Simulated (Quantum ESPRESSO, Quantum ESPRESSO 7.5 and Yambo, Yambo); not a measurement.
# A GW chain in Yambo: BiTeI (2H monolayer (Janus))

How does a plane-wave GW calculation on BiTeI (2H monolayer (Janus)) run from the first input to the gap?

Main program and level: Quantum ESPRESSO 7.5 and Yambo 5.3.0; PBE and many-body steps on it, plane waves.

## Step 1: The structure

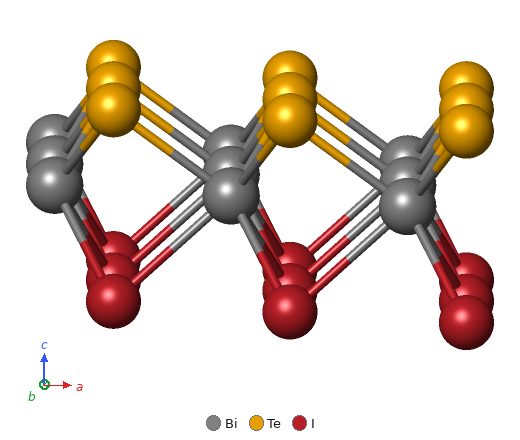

The cell as given, nearly edge on (bismuth grey, tellurium orange, iodine red). 3×3×1 cells are drawn.

The cell holds 3 atoms: 1 Bi, 1 Te and 1 I. Cell: a = 4.303 Å, b = 4.303 Å, c = 17.000 Å, α = 90.0°, β = 90.0°, γ = 120.0°. Vacuum lies along c.

The structure was relaxed with PBE. The runs that relaxed it are not among those shown. Spin-orbit coupling is left out unless a step names it.

## Step 2: Ground state

This step: Quantum ESPRESSO 7.5; DFT, PBE, plane waves, norm-conserving pseudopotentials.

The ground-state density comes first.

pw.in reads:

```
&control
  calculation = 'scf'
  prefix = 'x'
  outdir = 'o'
  pseudo_dir = 'pseudo'
/
&system
  ibrav = 0
  nat = 3
  ntyp = 3
  ecutwfc = 88.0
  nbnd = 41
  force_symmorphic = .true.
/
&electrons
  conv_thr = 1e-10
  electron_maxstep = 80
  mixing_beta = 0.5
/
ATOMIC_SPECIES
  Bi 208.98 Bi.upf
  Te 127.6 Te.upf
  I 126.9 I.upf
CELL_PARAMETERS angstrom
  4.3025904603 -0.0000000001 0.0000000000
  -2.1512952301 3.7261526408 0.0000000000
  0.0000000000 0.0000000000 17.0000000000
ATOMIC_POSITIONS crystal
  Bi 0.3333333333 0.6666666667 0.5081145677
  Te 0.6666666667 0.3333333333 0.6154145956
  I 0.6666666667 0.3333333333 0.3764708367
K_POINTS automatic
  9 9 1 0 0 0
```

Started as:

```console
> OMP_NUM_THREADS=1 mpirun -n 4 pw.x -nk 4 -in pw.in > pw.out
```

Output:

```text
Program PWSCF v.7.5 starts

     This program is part of the open-source Quantum ESPRESSO suite
     for quantum simulation of materials; please cite
         "P. Giannozzi et al., J. Phys.:Condens. Matter 21 395502 (2009);
         "P. Giannozzi et al., J. Phys.:Condens. Matter 29 465901 (2017);
         "P. Giannozzi et al., J. Chem. Phys. 152 154105 (2020);
     in publications or presentations arising from this work. More details at
     Message from routine setup:
     using ibrav=0 with symmetry is DISCOURAGED, use correct ibrav instead

     G-vector sticks info

     bravais-lattice index     =            0
     lattice parameter (alat)  =       8.1307  a.u.
     unit-cell volume          =    1839.2306 (a.u.)^3
     number of atoms/cell      =            3
     number of atomic types    =            3
     number of electrons       =        72.00
     number of Kohn-Sham states=           41
     kinetic-energy cutoff     =      88.0000  Ry
     charge density cutoff     =     352.0000  Ry
     scf convergence threshold =      1.0E-10
     mixing beta               =       0.5000
     number of iterations used =            8  plain     mixing
     Exchange-correlation= PBE
                           (   1   4   3   4   0   0   0)

     celldm(1)=   8.130718  celldm(2)=   0.000000  celldm(3)=   0.000000
     celldm(4)=   0.000000  celldm(5)=   0.000000  celldm(6)=   0.000000

     crystal axes: (cart. coord. in units of alat)
               a(1) = (   1.000000  -0.000000   0.000000 )
               a(2) = (  -0.500000   0.866025   0.000000 )
               a(3) = (   0.000000   0.000000   3.951108 )

     reciprocal axes: (cart. coord. in units 2 pi/alat)
               b(1) = (  1.000000  0.577350 -0.000000 )
               b(2) = (  0.000000  1.154701 -0.000000 )
               b(3) = ( -0.000000 -0.000000  0.253094 )
     Pseudo is Norm-conserving + core correction, Zval = 23.0
     Generated using ONCVPSP code by D. R. Hamann
     Using radial grid of 1484 points,  7 beta functions with:
     Pseudo is Norm-conserving + core correction, Zval = 24.0
     Generated using ONCVPSP code by D. R. Hamann
     Using radial grid of 1294 points,  8 beta functions with:
     Pseudo is Norm-conserving + core correction, Zval = 25.0
     Generated using ONCVPSP code by D. R. Hamann
     Using radial grid of 1188 points,  8 beta functions with:
     Bi               23.00   208.98000     Bi( 1.00)
     Te               24.00   127.60000     Te( 1.00)
     I                25.00   126.90000     I ( 1.00)

      6 Sym. Ops. (no inversion) found

   Cartesian axes

     site n.     atom                  positions (alat units)
         1        Bi     tau(   1) = (  -0.0000000   0.5773503   2.0076156  )
         2        Te     tau(   2) = (   0.5000000   0.2886751   2.4315696  )
         3        I      tau(   3) = (   0.5000000   0.2886751   1.4874770  )

     number of k points=    12
                       cart. coord. in units 2pi/alat
        k(    1) = (   0.0000000   0.0000000   0.0000000), wk =   0.0246914
        k(    2) = (   0.0000000   0.1283001   0.0000000), wk =   0.1481481
        k(    3) = (   0.0000000   0.2566001   0.0000000), wk =   0.1481481
        k(    4) = (   0.0000000   0.3849002   0.0000000), wk =   0.1481481
        k(    5) = (   0.0000000   0.5132002   0.0000000), wk =   0.1481481
        k(    6) = (   0.1111111   0.1924501   0.0000000), wk =   0.1481481
        k(    7) = (   0.1111111   0.3207501   0.0000000), wk =   0.2962963
        k(    8) = (   0.1111111   0.4490502   0.0000000), wk =   0.2962963
        k(    9) = (   0.1111111   0.5773503   0.0000000), wk =   0.1481481
        k(   10) = (   0.2222222   0.3849002   0.0000000), wk =   0.1481481
        k(   11) = (   0.2222222   0.5132002   0.0000000), wk =   0.2962963
        k(   12) = (   0.3333333   0.5773503   0.0000000), wk =   0.0493827

     Dense  grid:   205181 G-vectors     FFT dimensions: (  50,  50, 192)

     Initial potential from superposition of free atoms

     starting charge      71.9989, renormalised to      72.0000
     Starting wfcs are   39 randomized atomic wfcs +    2 random wfcs

     per-process dynamical memory:   188.4 Mb

     Self-consistent Calculation

     iteration #  1     ecut=    88.00 Ry     beta= 0.50

     Threshold (ethr) on eigenvalues was too large:
     Diagonalizing with lowered threshold

     total energy              =   -1651.00989371 Ry
     estimated scf accuracy    <       0.11558697 Ry

     iteration #  2     ecut=    88.00 Ry     beta= 0.50

     total energy              =   -1651.02607295 Ry
     estimated scf accuracy    <       0.14365570 Ry

     iteration #  3     ecut=    88.00 Ry     beta= 0.50

     total energy              =   -1651.05126071 Ry
     estimated scf accuracy    <       0.00786367 Ry

     iteration #  4     ecut=    88.00 Ry     beta= 0.50

     total energy              =   -1651.05098959 Ry
     estimated scf accuracy    <       0.02659729 Ry

     iteration #  5     ecut=    88.00 Ry     beta= 0.50

     total energy              =   -1651.05354468 Ry
     estimated scf accuracy    <       0.00021511 Ry

     iteration #  6     ecut=    88.00 Ry     beta= 0.50

     total energy              =   -1651.05357028 Ry
     estimated scf accuracy    <       0.00001908 Ry

     iteration #  7     ecut=    88.00 Ry     beta= 0.50

     total energy              =   -1651.05357279 Ry
     estimated scf accuracy    <       0.00000135 Ry

     iteration #  8     ecut=    88.00 Ry     beta= 0.50

     total energy              =   -1651.05357308 Ry
     estimated scf accuracy    <       0.00000011 Ry

     iteration #  9     ecut=    88.00 Ry     beta= 0.50

     total energy              =   -1651.05357310 Ry
     estimated scf accuracy    <          8.5E-09 Ry

     iteration # 10     ecut=    88.00 Ry     beta= 0.50

     total energy              =   -1651.05357311 Ry
     estimated scf accuracy    <          1.0E-09 Ry

     iteration # 11     ecut=    88.00 Ry     beta= 0.50

     total energy              =   -1651.05357311 Ry
     estimated scf accuracy    <          1.5E-10 Ry

     iteration # 12     ecut=    88.00 Ry     beta= 0.50

     End of self-consistent calculation

          k = 0.0000 0.0000 0.0000 ( 25583 PWs)   bands (ev):

  -174.1630-158.5899-153.3187-121.1182-121.1084-121.1084-108.6195-108.6195
  -108.5939 -91.4025 -91.4025 -91.3812 -43.7788 -43.7765 -43.7765 -43.7647
   -43.7647 -35.8791 -35.8791 -35.8575 -35.8575 -35.8494 -22.6645 -22.6645
   -22.6310 -22.6269 -22.6269 -12.4375 -11.1743  -8.3258  -1.7725  -0.7730
    -0.7730  -0.6632  -0.0097  -0.0097   2.1571   2.1785   2.1785   5.0801
     5.7554

          k = 0.0000 0.1283 0.0000 ( 25625 PWs)   bands (ev):

  -174.1630-158.5899-153.3187-121.1182-121.1084-121.1084-108.6195-108.6195
  -108.5939 -91.4025 -91.4025 -91.3812 -43.7793 -43.7767 -43.7761 -43.7665
   -43.7655 -35.8794 -35.8791 -35.8575 -35.8574 -35.8494 -22.6649 -22.6626
   -22.6300 -22.6281 -22.6271 -12.3448 -11.1228  -8.3868  -1.9478  -1.4483
    -0.9610  -0.4807  -0.1582  -0.0889   1.9917   2.3645   2.6259   5.2435
     5.8690

          k = 0.0000 0.2566 0.0000 ( 25647 PWs)   bands (ev):

  -174.1630-158.5899-153.3187-121.1182-121.1084-121.1084-108.6195-108.6195
  -108.5939 -91.4025 -91.4025 -91.3812 -43.7794 -43.7763 -43.7762 -43.7671
   -43.7670 -35.8794 -35.8789 -35.8576 -35.8575 -35.8492 -22.6659 -22.6578
   -22.6314 -22.6277 -22.6272 -12.0829 -10.9803  -8.5955  -2.6357  -1.8963
    -1.3536  -0.9054  -0.3113  -0.2627   1.9096   2.6809   3.0874   5.4722
     6.1102

          k = 0.0000 0.3849 0.0000 ( 25663 PWs)   bands (ev):

     [... further k-points ...]

     highest occupied, lowest unoccupied level (ev):    -0.0097    1.6560

!    total energy              =   -1651.05357311 Ry
     estimated scf accuracy    <          1.3E-11 Ry

     The total energy is the sum of the following terms:
     one-electron contribution =   -3770.40158454 Ry
     hartree contribution      =    1823.66827301 Ry
     xc contribution           =    -223.07009976 Ry
     ewald contribution        =     518.74983818 Ry

     convergence has been achieved in  12 iterations

     XML data file, charge density, pseudopotentials, collected wavefunctions

=------------------------------------------------------------------------------=
   JOB DONE.
=------------------------------------------------------------------------------=
```

The job ended after 79 s (4 MPI ranks of Arm Neoverse V1, shared host; peak memory 1.2 GiB).

This step gave:

```yaml
total_energy: -22463.7282 eV
gap: 1.666 eV
k_of_the_valence_top: 0, 0, 0
k_of_the_conduction_bottom: 0.3333, 0.3333, 0
least_direct_gap: 2.073 eV
```

The gap is indirect, with the least direct gap 0.41 eV higher.

## Step 3: Bands along the symmetry lines

The cheap functional maps the bands first; the places of the edges decide which points the dearer methods must see.

pw.in reads:

```
&control
  calculation = 'bands'
  prefix = 'x'
  outdir = 'o'
  pseudo_dir = 'pseudo'
/
&system
  ibrav = 0
  nat = 3
  ntyp = 3
  ecutwfc = 88.0
  nbnd = 42
  force_symmorphic = .true.
/
&electrons
  conv_thr = 1e-9
  electron_maxstep = 80
  diago_full_acc = .true.
  diago_thr_init = 5e-6
/
ATOMIC_SPECIES
  Bi 208.98 Bi.upf
  Te 127.6 Te.upf
  I 126.9 I.upf
CELL_PARAMETERS angstrom
  4.3025904603 -0.0000000001 0.0000000000
  -2.1512952301 3.7261526408 0.0000000000
  0.0000000000 0.0000000000 17.0000000000
ATOMIC_POSITIONS crystal
  Bi 0.3333333333 0.6666666667 0.5081145677
  Te 0.6666666667 0.3333333333 0.6154145956
  I 0.6666666667 0.3333333333 0.3764708367
K_POINTS crystal
  25
  0.00000000 0.00000000 0.00000000 1
  0.06250000 0.00000000 0.00000000 1
  0.12500000 0.00000000 0.00000000 1
  0.18750000 0.00000000 0.00000000 1
  0.25000000 0.00000000 0.00000000 1
  0.31250000 0.00000000 0.00000000 1
  0.37500000 0.00000000 0.00000000 1
  0.43750000 0.00000000 0.00000000 1
  0.50000000 0.00000000 0.00000000 1
  0.47916667 0.04166667 0.00000000 1
  0.45833333 0.08333333 0.00000000 1
  0.43750000 0.12500000 0.00000000 1
  0.41666666 0.16666666 0.00000000 1
  0.39583333 0.20833333 0.00000000 1
  0.37500000 0.25000000 0.00000000 1
  0.35416666 0.29166666 0.00000000 1
  0.33333333 0.33333333 0.00000000 1
  0.29166666 0.29166666 0.00000000 1
  0.25000000 0.25000000 0.00000000 1
  0.20833333 0.20833333 0.00000000 1
  0.16666666 0.16666666 0.00000000 1
  0.12500000 0.12500000 0.00000000 1
  0.08333333 0.08333333 0.00000000 1
  0.04166667 0.04166667 0.00000000 1
  0.00000000 0.00000000 0.00000000 1
```

Output:

```text
[banner, memory and clock lines left out]
Program PWSCF v.7.5 starts

     Atomic positions and unit cell read from directory:
     o/x.save/

     Message from routine setup:
     using ibrav=0 with symmetry is DISCOURAGED, use correct ibrav instead

     G-vector sticks info

     bravais-lattice index     =            0
     lattice parameter (alat)  =       8.1307  a.u.
     unit-cell volume          =    1839.2306 (a.u.)^3
     number of atoms/cell      =            3
     number of atomic types    =            3
     number of electrons       =        72.00
     number of Kohn-Sham states=           42
     kinetic-energy cutoff     =      88.0000  Ry
     charge density cutoff     =     352.0000  Ry
     Exchange-correlation= PBE
                           (   1   4   3   4   0   0   0)

     celldm(1)=   8.130718  celldm(2)=   0.000000  celldm(3)=   0.000000
     celldm(4)=   0.000000  celldm(5)=   0.000000  celldm(6)=   0.000000

     crystal axes: (cart. coord. in units of alat)
               a(1) = (   1.000000  -0.000000   0.000000 )
               a(2) = (  -0.500000   0.866025   0.000000 )
               a(3) = (   0.000000   0.000000   3.951108 )

     reciprocal axes: (cart. coord. in units 2 pi/alat)
               b(1) = (  1.000000  0.577350 -0.000000 )
               b(2) = (  0.000000  1.154701 -0.000000 )
               b(3) = ( -0.000000 -0.000000  0.253094 )
     Pseudo is Norm-conserving + core correction, Zval = 23.0
     Generated using ONCVPSP code by D. R. Hamann
     Using radial grid of 1484 points,  7 beta functions with:
     Pseudo is Norm-conserving + core correction, Zval = 24.0
     Generated using ONCVPSP code by D. R. Hamann
     Using radial grid of 1294 points,  8 beta functions with:
     Pseudo is Norm-conserving + core correction, Zval = 25.0
     Generated using ONCVPSP code by D. R. Hamann
     Using radial grid of 1188 points,  8 beta functions with:
     Bi               23.00   208.98000     Bi( 1.00)
     Te               24.00   127.60000     Te( 1.00)
     I                25.00   126.90000     I ( 1.00)

      6 Sym. Ops. (no inversion) found

   Cartesian axes

     site n.     atom                  positions (alat units)
         1        Bi     tau(   1) = (  -0.0000000   0.5773503   2.0076156  )
         2        Te     tau(   2) = (   0.5000000   0.2886751   2.4315696  )
         3        I      tau(   3) = (   0.5000000   0.2886751   1.4874770  )

     number of k points=    25
                       cart. coord. in units 2pi/alat
        k(    1) = (   0.0000000   0.0000000   0.0000000), wk =   0.0800000
        k(    2) = (   0.0625000   0.0360844   0.0000000), wk =   0.0800000
        k(    3) = (   0.1250000   0.0721688   0.0000000), wk =   0.0800000
[...]
[... 13 further rows ...]
        k(   24) = (   0.0416667   0.0721688   0.0000000), wk =   0.0800000
        k(   25) = (   0.0000000   0.0000000   0.0000000), wk =   0.0800000

     Dense  grid:   205181 G-vectors     FFT dimensions: (  50,  50, 192)

     The potential is recalculated from file :
     o/x.save/charge-density

     Starting wfcs are   39 randomized atomic wfcs +    3 random wfcs

     Band Structure Calculation

     End of band structure calculation

          k = 0.0000 0.0000 0.0000 ( 25583 PWs)   bands (ev):

  -174.1630-158.5899-153.3187-121.1182-121.1084-121.1084-108.6195-108.6195
  -108.5939 -91.4025 -91.4025 -91.3812 -43.7788 -43.7765 -43.7765 -43.7647
   -43.7647 -35.8791 -35.8791 -35.8574 -35.8574 -35.8494 -22.6645 -22.6645
   -22.6310 -22.6269 -22.6269 -12.4375 -11.1743  -8.3258  -1.7725  -0.7730
[...]
5.7553   6.1199

          k = 0.0625 0.0361 0.0000 ( 25585 PWs)   bands (ev):

  -174.1630-158.5899-153.3187-121.1182-121.1084-121.1084-108.6195-108.6195
[...]
5.8025   6.2494

          k = 0.1250 0.0722 0.0000 ( 25617 PWs)   bands (ev):

  -174.1630-158.5899-153.3187-121.1182-121.1084-121.1084-108.6195-108.6195
[...]
5.8903   6.5091

[...]
k = 0.0417 0.0722 0.0000 ( 25571 PWs)   bands (ev):

  -174.1630-158.5899-153.3187-121.1182-121.1084-121.1084-108.6195-108.6195
[...]
5.8148   6.2882

          k = 0.0000 0.0000 0.0000 ( 25583 PWs)   bands (ev):

  -174.1630-158.5899-153.3187-121.1182-121.1084-121.1084-108.6195-108.6195
[...]
-22.6310 -22.6269 -22.6269 -12.4375 -11.1743  -8.3258  -1.7725  -0.7730
    -0.7730  -0.6632  -0.0097  -0.0097   2.1571   2.1785   2.1785   5.0801
     5.7553   6.1199

     XML data file, pseudopotentials, collected wavefunctions
```

It took 32 s on 4 MPI ranks; peak memory 0.95 GiB; 2.2 min of CPU time.

This step gave:

```
gap                        : 1.666 eV
k of the valence top       : 0, 0, 0
k of the conduction bottom : 0.3333, 0.3333, 0
least direct gap           : 2.053 eV
```

The gap is 1.666 eV, as in the run before at this level.

Electronic bands along the path, in eV, zero at the top of the highest filled band:

| point | band 33 | band 34 | band 35 | band 36 | band 37 | band 38 | band 39 | band 40 |
| --- | --- | --- | --- | --- | --- | --- | --- | --- |
| Γ | -0.76 | -0.65 | 0.00 | 0.00 | 2.17 | 2.19 | 2.19 | 5.09 |
| M | -1.93 | -1.19 | -0.55 | -0.54 | 1.80 | 2.63 | 2.92 | 6.01 |
| K | -2.76 | -1.63 | -0.69 | -0.41 | 1.67 | 3.45 | 3.57 | 7.04 |
| Γ | -0.76 | -0.65 | 0.00 | 0.00 | 2.17 | 2.19 | 2.19 | 5.09 |

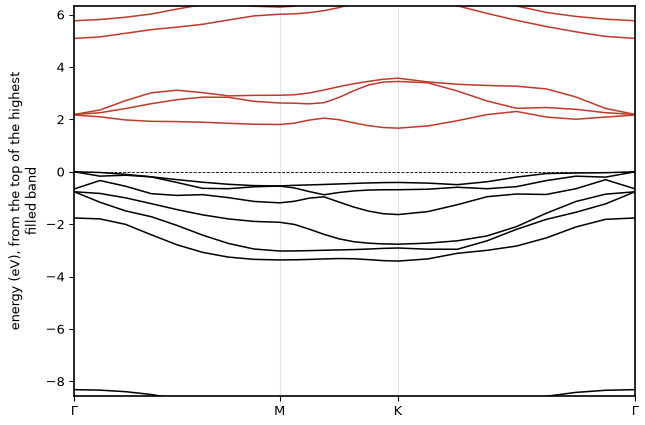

Electronic bands along the path; lines of filled and empty bands in two colours.

(Continued in part 2 of 3.)

[Paths, hosts, dates, memory and timing lines, banners, echoed tables and standing remarks are left out of the program output.]

[Logs are printed without paths, hosts, clocks, repeated set-up lines and the standing remarks that a program may print on its own settings, such as how far it seeks lower states.]

[Runs of the session that timed out or met a known fault of the program may be left out.]

[Hosts, paths, dates, database ids (printed as entryN), source tags and the programs' standing remarks are cut or masked in the printed files.]
